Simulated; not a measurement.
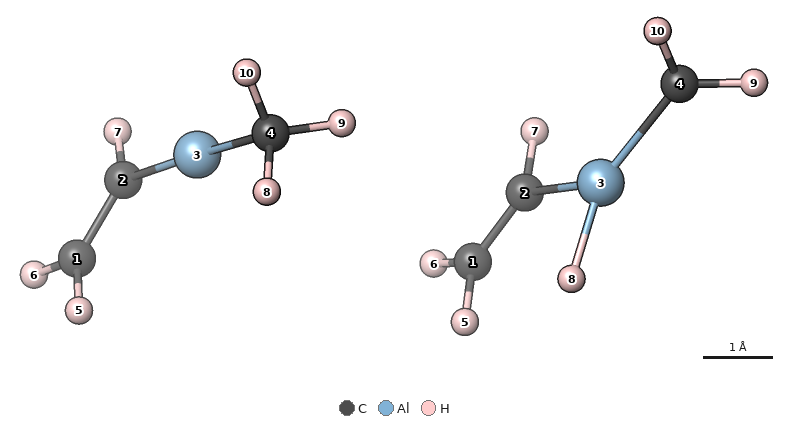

Two geometries of C3H6Al (charge +1), drawn at one scale. One is the start of a relaxation, the other its converged end. The picture is a ball-and-stick view, seen from a free direction.

The calculation used RKS PBE0-D4/def2-TZVP. Settings: force threshold 0.005 eV/Å; at most 200 steps.

Question: Which one is relaxed?

Answer: The left one is the relaxed one. The energy falls by 390.2 kJ/mol in 24 accepted moves (25 points after the start). The largest force component goes from 1.6 to 0.0019 eV/Å. The line search rejected the trial step at point 5 of the run. The atom that moves furthest after the best rigid fit is H8 (2.13 Å). Largest moves by element: H 2.13 Å, C 0.81 Å, Al 0.74 Å. Some distances before and after: C4–H8 3.272 → 1.094 Å, Al3–H8 1.567 → 2.503 Å, C2–Al3 2.074 → 1.889 Å, Al3–C4 1.970 → 1.905 Å. New bonds form, among them: C4–H8 (3.27 → 1.09 Å). Bonds break, among them: Al3–H8 (1.57 → 2.50 Å). Bond angles that change, for instance: C2–Al3–C4 130.6° → 177.9°, Al3–C4–H9 124.6° → 110.2°, Al3–C4–H10 124.4° → 110.2°. The run took 100 s on 2 threads of Intel Xeon Platinum 8259CL @ 2.50GHz, on a shared host.
